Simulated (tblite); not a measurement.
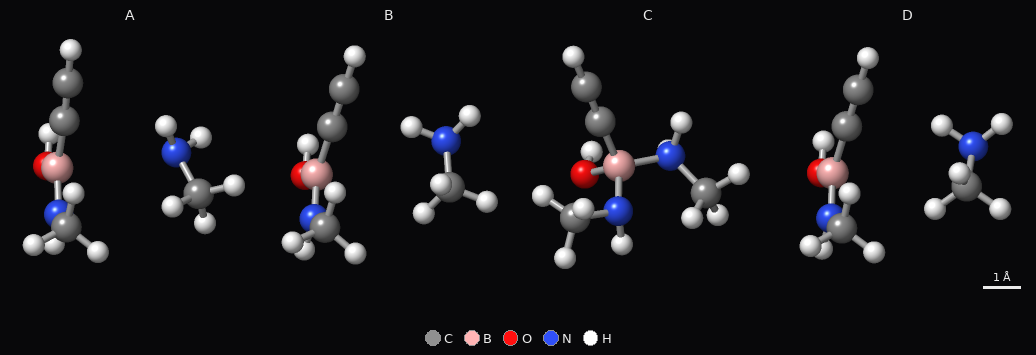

4 geometries from one relaxation of C4H11BN2O, in shuffled order. The picture is a ball-and-stick view, seen at a tilt.

All numbers below come from tblite 0.8.0, GFN2-xTB geometry optimisation, gas phase. 

Q: Put them in the order of the run, from the start to the converged end.

A: C, A, D, B. They are steps 0, 163, 221, 294, at +150.6 kJ/mol, +7.40 kJ/mol, +3.83 kJ/mol relative to the last. After 294 geometry steps the energy has fallen by 150.6 kJ/mol. The largest move after the best rigid fit is that of an H atom, 2.23 Å. By element the largest moves are H 2.23 Å, N 1.29 Å, B 1.21 Å, O 0.67 Å, C 0.61 Å. Some distances before and after: B–N 1.533 → 3.680 Å, B–O 1.485 → 1.367 Å, B–N 1.510 → 1.397 Å, H–N 1.069 → 1.009 Å. Bonds break: B–N (1.53 → 3.68 Å). Bond angles that change, for instance: C–B–O 108.6° → 122.7°, C–B–N 108.2° → 119.9°, B–N–C 116.5° → 128.1°. Among other motions, groups turn about C–N by about 45°.

Cost: the GFN2-xTB geometry optimisation behind this (19 atoms in its input) needed 3.2 s (wall time) on one thread of Arm Neoverse N1, with a peak memory of 0.19 GiB. The host was shared with other jobs.
